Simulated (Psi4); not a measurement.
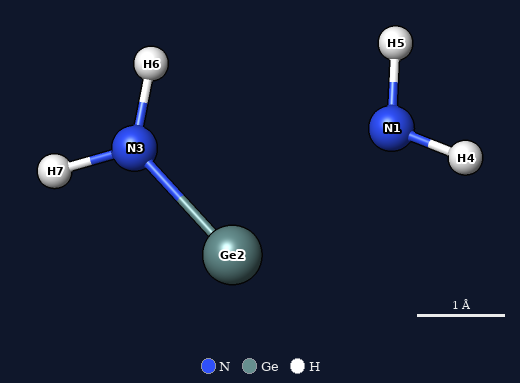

The structure as given in the input (ball-and-stick view, seen at a tilt; atoms are numbered from 1 in the order of the input). Sticks mark near contacts. Bond lengths as drawn: Ge–N 1.83 Å and H–N 1.01 Å.

## GeN₂H₄: single-point calculation

- system: GeN₂H₄
- method: HF/def2-SVP, UHF (Psi4 1.11)

Input (geh4n2.py)
```python
import psi4

psi4.set_memory(1600000000)
psi4.set_num_threads(1)
psi4.core.set_output_file('psi4.out', False)

with open('geh4n2.xyz') as f:
    atoms = ''.join(f.readlines()[2:])
geom = psi4.geometry('0 1\n' + atoms + 'symmetry c1')

psi4.set_options({
    'reference': 'uhf',
    'guess_mix': True,
})

psi4.set_options({'reference': 'uhf', 'stability_analysis': 'follow', 'max_attempts': 5})
psi4.energy("scf/def2-SVP")
psi4.set_options({'stability_analysis': 'none', 'guess': 'read', 'guess_mix': False})

E, wfn = psi4.energy("hf/def2-SVP", molecule=geom, return_wfn=True)
print(f'hf/def2-SVP energy: {E:.10f} Eh')
```

File geh4n2.xyz
```
7
GeH4N2
N     -1.512696     0.491005    -0.858318
Ge    -0.069700    -1.237600    -0.102500
N      1.194700    -0.165000     0.665000
H     -2.362896     0.274905    -1.350818
H     -1.380796     1.483605    -0.741018
H      1.191600     0.842500     0.702200
H      2.002000    -0.560700     1.116500
```

Hardware: 1 thread of Intel Xeon (Granite Rapids), 64 GiB of memory available, shared host.

Launch command:
```bash
python geh4n2.py
```

Log
```
=> Loading Basis Set <=

    Name: DEF2-SVP
    Role: ORBITAL
    Keyword: BASIS

         ---------------------------------------------------------
                                   SCF
                              UHF Reference
                        1 Threads,   1525 MiB Core
         ---------------------------------------------------------

  ==> Geometry <==

    Molecular point group: c1
    Full point group: C1

    Geometry (in Angstrom), charge = 0, multiplicity = 1:

       Center              X                  Y                   Z               Mass
    ------------   -----------------  -----------------  -----------------  -----------------
         N           -1.416813064444     1.291916688358    -0.758663628406    14.003074004430
         GE           0.026182935556    -0.436688311642    -0.002845628406    73.921177761000
         N            1.290582935556     0.635911688358     0.764654371594    14.003074004430
         H           -2.267013064444     1.075816688358    -1.251163628406     1.007825032230
         H           -1.284913064444     2.284516688358    -0.641363628406     1.007825032230
         H            1.287482935556     1.643411688358     0.801854371594     1.007825032230
         H            2.097882935556     0.240211688358     1.216154371594     1.007825032230

  Running in c1 symmetry.

  Rotational constants: A =      0.38928  B =      0.17963  C =      0.12291 [cm^-1]
  Rotational constants: A =  11670.20928  B =   5385.30260  C =   3684.88727 [MHz]
  Nuclear repulsion =  167.378765900993926

  Charge       = 0
  Multiplicity = 1
  Electrons    = 50
  Nalpha       = 25
  Nbeta        = 25

  ==> Algorithm <==

  SCF Algorithm Type is DF.
  DIIS enabled.
  MOM disabled.
  Fractional occupation disabled.
  Guess Type is SAD.
  Energy threshold   = 1.00e-06
  Density threshold  = 1.00e-06
  Integral threshold = 1.00e-12

  ==> Primary Basis <==

  Basis Set: DEF2-SVP
    Blend: DEF2-SVP
    Number of shells: 36
    Number of basis functions: 80
    Number of Cartesian functions: 85
    Spherical Harmonics?: true
    Max angular momentum: 2

   => Loading Basis Set <=

    Name: (DEF2-SVP AUX)
    Role: JKFIT
    Keyword: DF_BASIS_SCF

  ==> Integral Setup <==

  DFHelper Memory: AOs need 0.027 GiB; user supplied 1.118 GiB.
  SCF_SUBTYPE=INCORE selected. In-core MEM_DF algorithm will be used.
  Using in-core AOs.

  ==> MemDFJK: Density-Fitted J/K Matrices <==

    J tasked:                   Yes
    K tasked:                   Yes
    wK tasked:                   No
    Memory [MiB]:              1144
    Algorithm:                 Core
    Schwarz Cutoff:           1E-12
    Mask sparsity (%):       0.9687
    Fitting Condition:        1E-10

   => Auxiliary Basis Set <=

  Basis Set: (DEF2-SVP AUX)
    Blend: DEF2-UNIVERSAL-JKFIT
    Number of shells: 134
    Number of basis functions: 492
    Number of Cartesian functions: 637
    Spherical Harmonics?: true
    Max angular momentum: 5

  Minimum eigenvalue in the overlap matrix is 2.1593086540E-02.
  Reciprocal condition number of the overlap matrix is 4.7647411224E-03.
    Using symmetric orthogonalization.

  ==> Pre-Iterations <==

  SCF Guess: Superposition of Atomic Densities via on-the-fly atomic UHF (no occupation information).

   -------------------------
    Irrep   Nso     Nmo
   -------------------------
     A         80      80
   -------------------------
    Total      80      80
   -------------------------

  ==> Iterations <==

                           Total Energy        Delta E     RMS |[F,P]|

   @DF-UHF iter SAD: -2180.93227248013000   -2.18093e+03   0.00000e+00
  Mixing beta HOMO/LUMO orbitals (25,26)
   @DF-UHF iter   1: -2185.20083570535007   -4.26856e+00   2.54188e-02 DIIS/ADIIS
   @DF-UHF iter   2: -2185.31222411818408   -1.11388e-01   2.08570e-02 DIIS/ADIIS
   @DF-UHF iter   3: -2185.83917627854771   -5.26952e-01   1.32800e-02 DIIS/ADIIS
   @DF-UHF iter   4: -2186.18027613864388   -3.41100e-01   2.20908e-03 DIIS/ADIIS
   @DF-UHF iter   5: -2186.19812501623983   -1.78489e-02   5.89498e-04 DIIS/ADIIS
   @DF-UHF iter   6: -2186.20170622693968   -3.58121e-03   2.26385e-04 DIIS/ADIIS
   @DF-UHF iter   7: -2186.20233016725933   -6.23940e-04   1.06051e-04 DIIS/ADIIS
   @DF-UHF iter   8: -2186.20252747019731   -1.97303e-04   6.21805e-05 DIIS
   @DF-UHF iter   9: -2186.20260772505708   -8.02549e-05   3.76959e-05 DIIS
   @DF-UHF iter  10: -2186.20263909575624   -3.13707e-05   2.24016e-05 DIIS
   @DF-UHF iter  11: -2186.20265497941591   -1.58837e-05   1.43395e-05 DIIS
   @DF-UHF iter  12: -2186.20266428487366   -9.30546e-06   9.33275e-06 DIIS
   @DF-UHF iter  13: -2186.20266877059748   -4.48572e-06   5.71758e-06 DIIS
   @DF-UHF iter  14: -2186.20267056599459   -1.79540e-06   2.60762e-06 DIIS
   @DF-UHF iter  15: -2186.20267080966187   -2.43667e-07   1.20029e-06 DIIS
   @DF-UHF iter  16: -2186.20267084564330   -3.59814e-08   6.08579e-07 DIIS
  Energy and wave function converged.

    Wavefunction stable under totally symmetric rotations.
    Lowest totally symmetric eigenvalue: 0.044615
    Lowest UHF->UHF stability eigenvalues:
       A 0.044615

    Stability analysis over.

  ==> Post-Iterations <==

   @Spin Contamination Metric:   1.822714424E-08
   @S^2 Expected:                0.000000000E+00
   @S^2 Observed:                1.822714424E-08
   @S   Expected:                0.000000000E+00
   @S   Observed:                0.000000000E+00

    Orbital Energies [Eh]
    ---------------------

    Alpha Occupied:

       1A   -405.227722     2A    -52.152768     3A    -46.253453
       4A    -46.252863     5A    -46.251566     6A    -15.561323
       7A    -15.482072     8A     -7.209402     9A     -5.186662
      10A     -5.183625    11A     -5.180273    12A     -1.660605
      13A     -1.659540    14A     -1.656062    15A     -1.655240
      16A     -1.651106    17A     -1.122255    18A     -1.004857
      19A     -0.675955    20A     -0.665243    21A     -0.571236
      22A     -0.461953    23A     -0.428079    24A     -0.357713
      25A     -0.319124

    Alpha Virtual:

      26A      0.056238    27A      0.110427    28A      0.161421
      29A      0.234142    30A      0.247392    31A      0.262142
      32A      0.313529    33A      0.314494    34A      0.506806
      35A      0.515824    36A      0.546811    37A      0.565503
      38A      0.583751    39A      0.631939    40A      0.714109
      41A      0.806204    42A      0.892338    43A      0.898507
      44A      0.928960    45A      0.983675    46A      1.047067
      47A      1.085137    48A      1.112077    49A      1.133203
      50A      1.182898    51A      1.224863    52A      1.250969
      53A      1.333603    54A      1.527677    55A      1.605830
      56A      1.871142    57A      1.894046    58A      1.940813
      59A      1.997815    60A      2.027968    61A      2.113371
      62A      2.448698    63A      2.480035    64A      2.524147
      65A      2.532625    66A      2.738531    67A      2.739700
      68A      2.770360    69A      2.789139    70A      2.868361
      71A      2.886510    72A      2.889142    73A      2.937865
      74A      3.028235    75A      3.144273    76A      3.239878
      77A      3.487835    78A      3.581181    79A      3.673591
      80A      3.787066

    Beta Occupied:

       1A   -405.227722     2A    -52.152768     3A    -46.253453
       4A    -46.252863     5A    -46.251566     6A    -15.561324
       7A    -15.482081     8A     -7.209402     9A     -5.186661
      10A     -5.183625    11A     -5.180273    12A     -1.660605
      13A     -1.659540    14A     -1.656062    15A     -1.655240
      16A     -1.651106    17A     -1.122258    18A     -1.004877
      19A     -0.675953    20A     -0.665242    21A     -0.571243
      22A     -0.461951    23A     -0.428088    24A     -0.357717
      25A     -0.319171

    Beta Virtual:

      26A      0.056243    27A      0.110427    28A      0.161421
      29A      0.234142    30A      0.247393    31A      0.262142
      32A      0.313527    33A      0.314496    34A      0.506807
      35A      0.515829    36A      0.546813    37A      0.565504
      38A      0.583755    39A      0.631942    40A      0.714110
      41A      0.806204    42A      0.892340    43A      0.898508
      44A      0.928961    45A      0.983675    46A      1.047061
      47A      1.085134    48A      1.112050    49A      1.133201
      50A      1.182895    51A      1.224861    52A      1.250968
      53A      1.333600    54A      1.527676    55A      1.605829
      56A      1.871142    57A      1.894045    58A      1.940813
      59A      1.997816    60A      2.027972    61A      2.113371
      62A      2.448698    63A      2.480033    64A      2.524136
      65A      2.532621    66A      2.738532    67A      2.739700
      68A      2.770360    69A      2.789138    70A      2.868361
      71A      2.886510    72A      2.889131    73A      2.937862
      74A      3.028222    75A      3.144267    76A      3.239877
      77A      3.487835    78A      3.581174    79A      3.673590
      80A      3.787060

    Final Occupation by Irrep:
              A
    DOCC [    25 ]
    SOCC [     0 ]
    NA   [    25 ]
    NB   [    25 ]

  @DF-UHF Final Energy: -2186.20267084564330

   => Energetics <=

    Nuclear Repulsion Energy =            167.3787659009939262
    One-Electron Energy =               -3379.5013181899439587
    Two-Electron Energy =                1025.9198814433063944
    Total Energy =                      -2186.2026708456432971

  UHF NO Occupations:
  HONO-2 :   23  A 2.0000000
  HONO-1 :   24  A 2.0000000
  HONO-0 :   25  A 2.0000000
  LUNO+0 :   26  A 0.0000000
  LUNO+1 :   27  A 0.0000000
  LUNO+2 :   28  A 0.0000000
  LUNO+3 :   29  A 0.0000000

Computation Completed

Properties will be evaluated at   0.000000,   0.000000,   0.000000 [a0]

Properties computed using the SCF density matrix

 Multipole Moments:

 ------------------------------------------------------------------------------------
     Multipole            Electronic (a.u.)      Nuclear  (a.u.)        Total (a.u.)
 ------------------------------------------------------------------------------------

 L = 1.  Multiply by 2.5417464519 to convert [e a0] to [Debye]
 Dipole X            :          1.3144712           -0.4012214            0.9132498
 Dipole Y            :         -9.2660604            9.0040337           -0.2620268
 Dipole Z            :          0.3721608            0.1442930            0.5164538
 Magnitude           :                                                    1.0813916

 ------------------------------------------------------------------------------------

	total time  =          1 seconds =       0.02 minutes

   => Loading Basis Set <=

    Name: DEF2-SVP
    Role: ORBITAL
    Keyword: BASIS

         ---------------------------------------------------------
                                   SCF
                              UHF Reference
                        1 Threads,   1525 MiB Core
         ---------------------------------------------------------

  ==> Geometry <==

    Molecular point group: c1
    Full point group: C1

    Geometry (in Angstrom), charge = 0, multiplicity = 1:

       Center              X                  Y                   Z               Mass
    ------------   -----------------  -----------------  -----------------  -----------------
         N           -1.416813064444     1.291916688358    -0.758663628406    14.003074004430
         GE           0.026182935556    -0.436688311642    -0.002845628406    73.921177761000
         N            1.290582935556     0.635911688358     0.764654371594    14.003074004430
         H           -2.267013064444     1.075816688358    -1.251163628406     1.007825032230
         H           -1.284913064444     2.284516688358    -0.641363628406     1.007825032230
         H            1.287482935556     1.643411688358     0.801854371594     1.007825032230
         H            2.097882935556     0.240211688358     1.216154371594     1.007825032230

  Running in c1 symmetry.

  Rotational constants: A =      0.38928  B =      0.17963  C =      0.12291 [cm^-1]
  Rotational constants: A =  11670.20928  B =   5385.30260  C =   3684.88727 [MHz]
  Nuclear repulsion =  167.378765900993926

  Charge       = 0
  Multiplicity = 1
  Electrons    = 50
  Nalpha       = 25
  Nbeta        = 25

  ==> Algorithm <==

  SCF Algorithm Type is DF.
  DIIS enabled.
  MOM disabled.
  Fractional occupation disabled.
  Guess Type is READ.
  Energy threshold   = 1.00e-06
  Density threshold  = 1.00e-06
  Integral threshold = 1.00e-12

  ==> Primary Basis <==

  Basis Set: DEF2-SVP
    Blend: DEF2-SVP
    Number of shells: 36
    Number of basis functions: 80
    Number of Cartesian functions: 85
    Spherical Harmonics?: true
    Max angular momentum: 2

   => Loading Basis Set <=

    Name: (DEF2-SVP AUX)
    Role: JKFIT
    Keyword: DF_BASIS_SCF

   => Loading Basis Set <=

    Name: DEF2-SVP
    Role: ORBITAL
    Keyword: BASIS

  Reading orbitals from file scr/psi4.default.380578.180.npy, no projection.

  ==> Integral Setup <==

  DFHelper Memory: AOs need 0.027 GiB; user supplied 1.118 GiB.
  SCF_SUBTYPE=INCORE selected. In-core MEM_DF algorithm will be used.
  Using in-core AOs.

  ==> MemDFJK: Density-Fitted J/K Matrices <==

    J tasked:                   Yes
    K tasked:                   Yes
    wK tasked:                   No
    Memory [MiB]:              1144
    Algorithm:                 Core
    Schwarz Cutoff:           1E-12
    Mask sparsity (%):       0.9687
    Fitting Condition:        1E-10

   => Auxiliary Basis Set <=

  Basis Set: (DEF2-SVP AUX)
    Blend: DEF2-UNIVERSAL-JKFIT
    Number of shells: 134
    Number of basis functions: 492
    Number of Cartesian functions: 637
    Spherical Harmonics?: true
    Max angular momentum: 5

  Minimum eigenvalue in the overlap matrix is 2.1593086540E-02.
  Reciprocal condition number of the overlap matrix is 4.7647411224E-03.
    Using symmetric orthogonalization.

  ==> Pre-Iterations <==

  SCF Guess: Orbitals guess was supplied from a previous computation.

   -------------------------------------------------------
    Irrep   Nso     Nmo     Nalpha   Nbeta   Ndocc  Nsocc
   -------------------------------------------------------
     A         80      80      25      25      25       0
   -------------------------------------------------------
    Total      80      80      25      25      25       0
   -------------------------------------------------------

  ==> Iterations <==

                           Total Energy        Delta E     RMS |[F,P]|

   @DF-UHF iter   0: -2186.20267085247360   -2.18620e+03   2.46345e-07
   @DF-UHF iter   1: -2186.20267085312707   -6.53472e-10   1.72213e-07 DIIS
  Energy and wave function converged.

  ==> Post-Iterations <==

   @Spin Contamination Metric:   6.314742507E-09
   @S^2 Expected:                0.000000000E+00
   @S^2 Observed:                6.314742507E-09
   @S   Expected:                0.000000000E+00
   @S   Observed:                0.000000000E+00

    Orbital Energies [Eh]
    ---------------------

    Alpha Occupied:

       1A   -405.227718     2A    -52.152764     3A    -46.253449
       4A    -46.252859     5A    -46.251562     6A    -15.561316
       7A    -15.482072     8A     -7.209399     9A     -5.186659
      10A     -5.183622    11A     -5.180270    12A     -1.660602
      13A     -1.659537    14A     -1.656059    15A     -1.655237
      16A     -1.651103    17A     -1.122254    18A     -1.004860
      19A     -0.675953    20A     -0.665241    21A     -0.571237
      22A     -0.461951    23A     -0.428078    24A     -0.357712
      25A     -0.319134

    Alpha Virtual:

      26A      0.056240    27A      0.110428    28A      0.161422
      29A      0.234142    30A      0.247393    31A      0.262142
      32A      0.313529    33A      0.314495    34A      0.506807
      35A      0.515826    36A      0.546812    37A      0.565504
      38A      0.583752    39A      0.631941    40A      0.714110
      41A      0.806204    42A      0.892338    43A      0.898508
      44A      0.928961    45A      0.983677    46A      1.047068
      47A      1.085137    48A      1.112071    49A      1.133204
      50A      1.182899    51A      1.224865    52A      1.250970
      53A      1.333605    54A      1.527677    55A      1.605829
      56A      1.871143    57A      1.894046    58A      1.940814
      59A      1.997816    60A      2.027969    61A      2.113372
      62A      2.448699    63A      2.480036    64A      2.524145
      65A      2.532624    66A      2.738533    67A      2.739702
      68A      2.770362    69A      2.789141    70A      2.868362
      71A      2.886512    72A      2.889140    73A      2.937866
      74A      3.028233    75A      3.144273    76A      3.239880
      77A      3.487837    78A      3.581180    79A      3.673593
      80A      3.787066

    Beta Occupied:

       1A   -405.227718     2A    -52.152764     3A    -46.253449
       4A    -46.252859     5A    -46.251562     6A    -15.561317
       7A    -15.482078     8A     -7.209399     9A     -5.186658
      10A     -5.183622    11A     -5.180270    12A     -1.660602
      13A     -1.659537    14A     -1.656059    15A     -1.655237
      16A     -1.651103    17A     -1.122256    18A     -1.004873
      19A     -0.675952    20A     -0.665240    21A     -0.571241
      22A     -0.461952    23A     -0.428083    24A     -0.357717
      25A     -0.319161

    Beta Virtual:

      26A      0.056243    27A      0.110427    28A      0.161422
      29A      0.234142    30A      0.247393    31A      0.262142
      32A      0.313528    33A      0.314496    34A      0.506808
      35A      0.515829    36A      0.546813    37A      0.565504
      38A      0.583755    39A      0.631943    40A      0.714111
      41A      0.806204    42A      0.892339    43A      0.898509
      44A      0.928962    45A      0.983677    46A      1.047065
      47A      1.085136    48A      1.112057    49A      1.133203
      50A      1.182897    51A      1.224863    52A      1.250970
      53A      1.333601    54A      1.527677    55A      1.605829
      56A      1.871142    57A      1.894046    58A      1.940813
      59A      1.997816    60A      2.027971    61A      2.113372
      62A      2.448699    63A      2.480035    64A      2.524139
      65A      2.532622    66A      2.738533    67A      2.739702
      68A      2.770362    69A      2.789141    70A      2.868363
      71A      2.886512    72A      2.889134    73A      2.937865
      74A      3.028226    75A      3.144269    76A      3.239880
      77A      3.487836    78A      3.581176    79A      3.673592
      80A      3.787062

    Final Occupation by Irrep:
              A
    DOCC [    25 ]
    SOCC [     0 ]
    NA   [    25 ]
    NB   [    25 ]

  @DF-UHF Final Energy: -2186.20267085312707

   => Energetics <=

    Nuclear Repulsion Energy =            167.3787659009939262
    One-Electron Energy =               -3379.5015169991688708
    Two-Electron Energy =                1025.9200802450479841
    Total Energy =                      -2186.2026708531266195

  UHF NO Occupations:
  HONO-2 :   23  A 2.0000000
  HONO-1 :   24  A 2.0000000
  HONO-0 :   25  A 2.0000000
  LUNO+0 :   26  A 0.0000000
  LUNO+1 :   27  A 0.0000000
  LUNO+2 :   28  A 0.0000000
  LUNO+3 :   29  A 0.0000000

Computation Completed

Properties will be evaluated at   0.000000,   0.000000,   0.000000 [a0]

Properties computed using the SCF density matrix

 Multipole Moments:

 ------------------------------------------------------------------------------------
     Multipole            Electronic (a.u.)      Nuclear  (a.u.)        Total (a.u.)
 ------------------------------------------------------------------------------------

 L = 1.  Multiply by 2.5417464519 to convert [e a0] to [Debye]
 Dipole X            :          1.3144772           -0.4012214            0.9132558
 Dipole Y            :         -9.2660571            9.0040337           -0.2620234
 Dipole Z            :          0.3721644            0.1442930            0.5164574
 Magnitude           :                                                    1.0813975

 ------------------------------------------------------------------------------------

	total time  =          1 seconds =       0.02 minutes
```

Standard output
```
hf/def2-SVP energy: -2186.2026708531 Eh
```

Key numbers

```tsv
quantity	value
outcome	converged
total energy	−2186.202671 hartree
basis functions	80
HOMO	−8.68 eV
LUMO	1.53 eV
dipole moment	2.75 D
wall time	3 s
peak memory	0.23 GiB
```
